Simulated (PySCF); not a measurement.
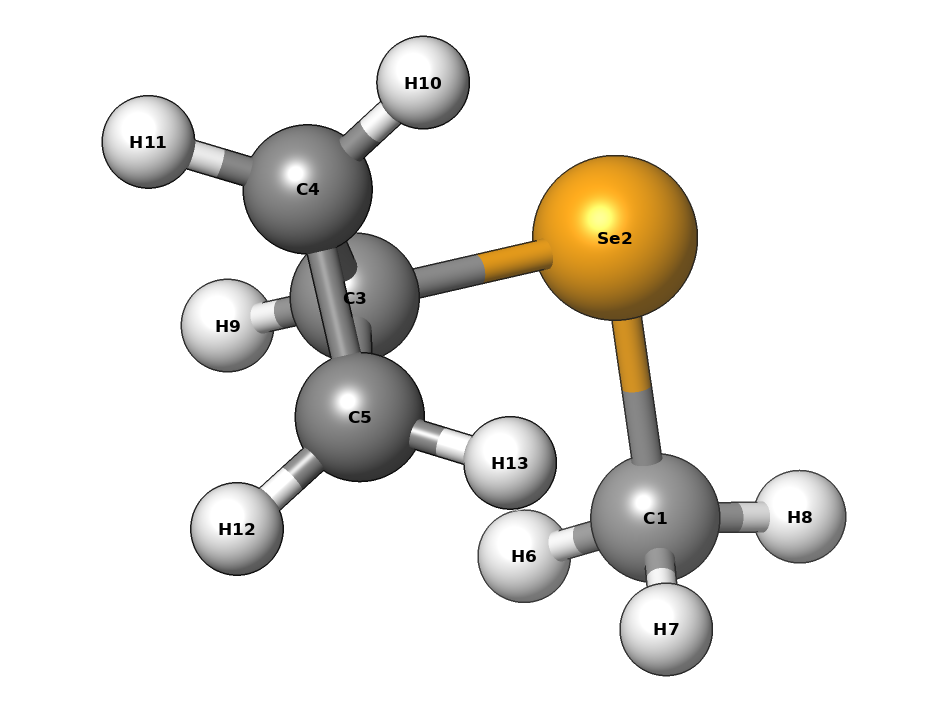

The geometry was computed by an optimisation with GFN2-xTB. No frequency run is at hand to confirm it as a minimum. Method: delta-SCF UKS SCAN, pcX-2 on the ionised atom, pcseg-1 elsewhere, spin-free X2C (PySCF 2.14.0).

Give the core-electron binding energies (to vacuum) of C1 1s, C3 1s, C4 1s.

```json
{"atom": "C1", "level": "1s", "binding energy (eV)": "290.7"}
{"atom": "C3", "level": "1s", "binding energy (eV)": "290.8"}
{"atom": "C4", "level": "1s", "binding energy (eV)": "290.7"}
```

The geometry is semi-empirical. Around Se such bond lengths and angles can be off by a tenth of an ångström or more and by several degrees, and values that hang on the shape move with them.

Cost: the PySCF run behind this (13 atoms in its input) took 24 s of wall time on one thread of AMD EPYC 9R45, with a peak memory of 0.69 GiB. The host was shared with other jobs, which can slow a run.
